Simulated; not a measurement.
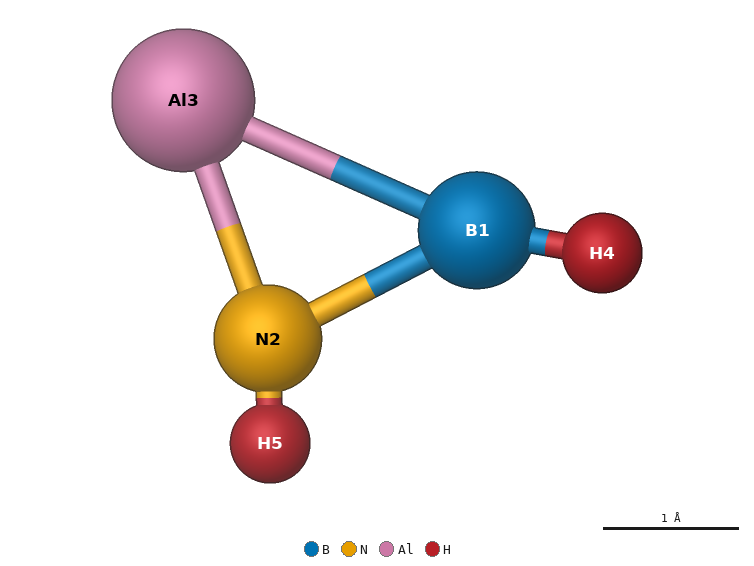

The picture comes from a calculation with the program.

Orthographic view. Atoms fade into the background with distance from the viewer. The species is neutral and a spin doublet. Geometry: atoms displaced at random (about 0.12 Å) from a stationary point of PBE0-D4.

Write a Z-matrix (Å, degrees) in the order of the atom numbers, with these reference atoms: 2 to 1; 3 to 2, 1; 4 to 1, 2, 3; 5 to 2, 1, 4.

```
B  
N    1   1.750
Al   2   1.886   1    82.4
H    1   0.965   2   141.7   3   171.4
H    2   0.775   1   116.1   4   -12.5
```

Cost: the PBE-D4/def2-TZVPP run behind this (5 atoms in its input) took 2.3 s of wall time on 2 threads of Arm Neoverse V1. The host was shared, so the time is rough. The program was a development build.
